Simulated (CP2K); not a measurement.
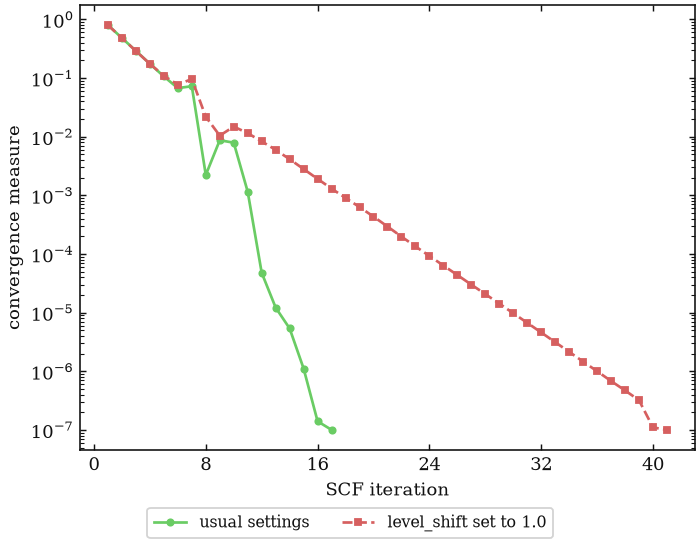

Two SCF runs that differ in one setting.
The run: C₄H₇N (SMILES CC1CC=N1), by RHF MNDOD in CP2K.

How did each SCF end?

“usual settings” converged in 17 iterations. “level_shift set to 1.0” converged in 41 iterations. A level shift pushes the empty orbitals up, which shortens each step: safer, but slower. Both end at the same energy within 1 meV.

Run times: of two timed runs behind this (inputs of 12 atoms), the shorter took 1.2 s of wall time and the longer 1.4 s, on one thread of Intel Xeon Platinum 8259CL (Skylake/Cascade Lake). The hosts were shared, so the times are rough.
